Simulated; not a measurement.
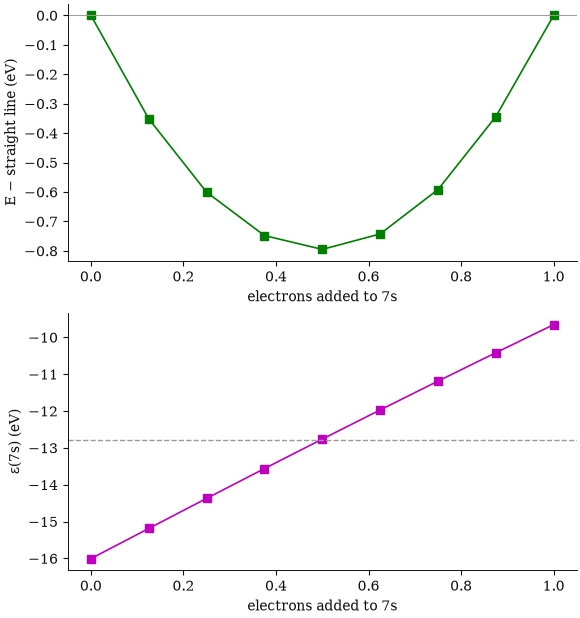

The occupation of the 7s shell is varied from Fm²⁺ ([Rn] 5f12 (5f5/2: 6, 5f7/2: 6)) to Fm⁺ ([Rn] 5f12 7s1 (5f5/2: 6, 5f7/2: 6)), with spherical fractional occupations. The plot shows the total energy less the straight line between the end points, and the eigenvalue of 7s (the dashed line is minus the energy to take the whole electron out). The values are computed.

Q: Was this Hartree-Fock or a semilocal functional, and how does the plot tell?

A: It was a semilocal functional (LDA, GGA or meta-GGA): Dirac Kohn-Sham, BLYP, spin-unpolarised, spherical densities, point nucleus, computed with the in-house radial solver. The curve is convex (below the straight line), with the largest deviation among the points computed, −0.79 eV, at 0.5. The end points differ by 12.8 eV, the energy to take the electron out. The eigenvalue, which is the slope of the energy (Janak's theorem), moves from −16.0 eV at 0 to −9.65 eV at 1; for a straight line it would stay constant, and a parabola would sag by an eighth of this change, scaled to a whole electron, 0.79 eV. Convexity is the delocalisation error: fractional charges are too low in energy. For an s shell Hartree-Fock would as a rule bend the other way.

Cost: 9 timed runs behind this took 0.17 to 0.21 s of wall time each (median 0.18 s), on one thread (processor not recorded).
